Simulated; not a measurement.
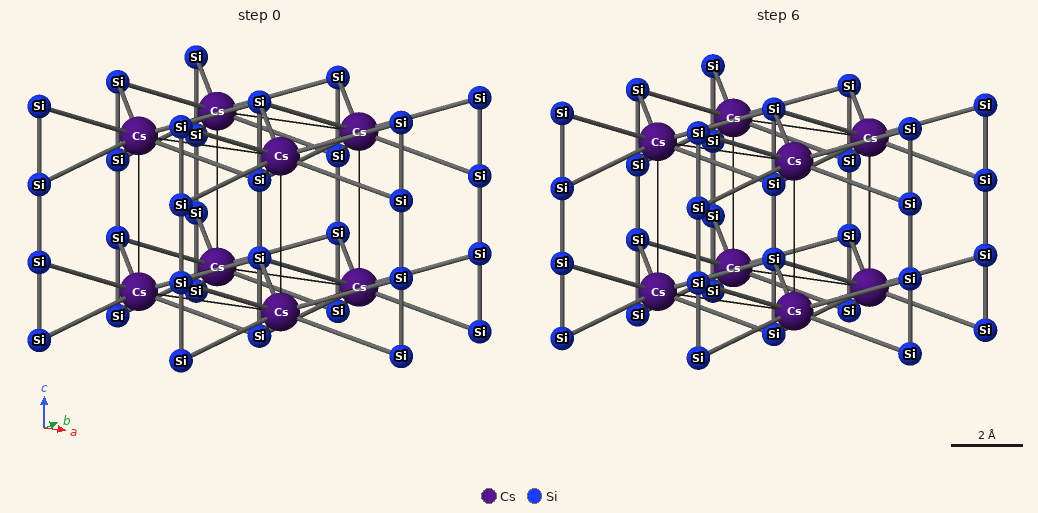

The structure of crystalline CsSi2 (a generated structure, set up in P-6m2) before (left) and after (right) a relaxation, at one scale.

A ball-and-stick model of the cell of the calculation, seen slightly off an axis.

The run lets cell and atoms move.

All numbers below come from Kohn-Sham DFT of a periodic cell, LDA, built-in PAW.

Input file:
```yaml
crystal:
  lattice:
    - [6.37157, 0.0, 0.0]
    - [-3.18578, 5.51794, 0.0]
    - [0.0, 0.0, 4.47866]
  atoms:
    - { symbol: Cs, position: [0.0, 0.0, 0.0] }
    - { symbol: Si, position: [0.66667, 0.33333, 0.25039] }
    - { symbol: Si, position: [0.66667, 0.33333, 0.74961] }
hamiltonian:
  xc: lda
  pseudopotentials: { kind: paw }
kpoints:
  mp_grid: { grid: [5, 5, 6] }
scf:
  occupations: { method: fermi_dirac, width: 0.05 }
output:
  forces: true
  stress: true
  eigenvalues: true
  write_density: true
  write_potential: true
  elf: true
  volumetric_format: npy
relax:
  f_tol: 0.01
  max_steps: 40
  cell: { stress_tol: 0.05 }
```

Command:
```bash
dft run input.yaml --threads 2 --pin off --max-ram 5632MiB --backend cpu --events-out ev --progress --plain --runs-dir out
```

> Describe what moved and what it gained.

Over 4 accepted moves (6 points after the start) the energy falls by 36.8 meV per atom. Largest force component: 0.17 eV/Å at the start, 0.0067 eV/Å at the end. Pressure: −1.45 GPa at the start and −0.04 GPa at the end. The line search rejected the trial step at point 2 of the run, counted from 0. At 1 point the geometry stayed and the basis and grid were re-selected for the new cell (energy shift of 0.2 meV per atom at most each time). The atoms keep their places relative to the cell (all moves are under 0.005 Å). Cell: a = b 6.372 → 6.124 Å (−3.9 %), c 4.479 → 4.311 Å (−3.8 %). Volume −11.1 %. Near-neighbour distances that change, for instance: Cs–Si 3.846 → 3.697 Å, Si–Si 2.243 → 2.157 Å. The space group stays P-6m2 (No. 187). Cost: 16 s on 2 threads of Arm Neoverse V2, on a shared host, peak memory 0.36 GiB.
